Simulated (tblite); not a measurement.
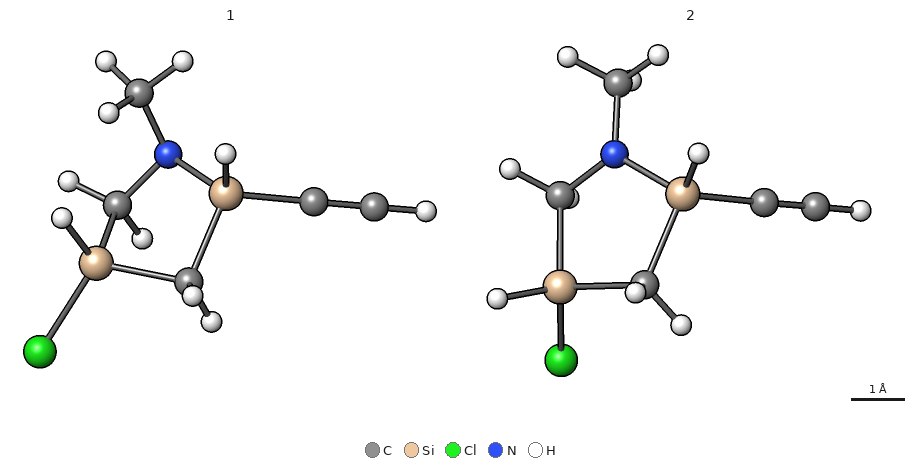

Two geometries of C$_{5}$H$_{10}$ClNSi$_{2}$, drawn at one scale. One is the start of a relaxation, the other its converged end. Style: ball-and-stick. Shown face on.

All numbers below come from GFN2-xTB geometry optimisation, gas phase in tblite. 

**Which one is relaxed?**

Structure 2 is the relaxed one. The atom that moves furthest after the best rigid fit is an H atom (1.64 Å). By element the largest moves are H 1.64 Å, Cl 1.60 Å, N 0.78 Å, C 0.67 Å, Si 0.48 Å. Near-neighbour distances that change, for instance: C–Si 1.799 → 1.861 Å, N–Si 1.774 → 1.716 Å, Cl–Si 2.071 → 2.024 Å, C–Si 1.873 → 1.906 Å. Bond angles that change, for instance: Si–N–C 107.3° → 122.5°, Si–N–C 109.9° → 120.6°, C–Si–H 106.4° → 115.1°. Among other motions, torsion angles change about C–Si by about 45°, C–Si by about 40°, C–Si by about 30°. Over 129 geometry steps the energy falls by 22.2 kcal/mol.

Run time: the GFN2-xTB geometry optimisation behind this (19 atoms in its input) needed 1.5 s of wall time on one thread of Arm Neoverse V1, with a peak memory of 0.18 GiB. The host was shared with other jobs, which can slow a run.
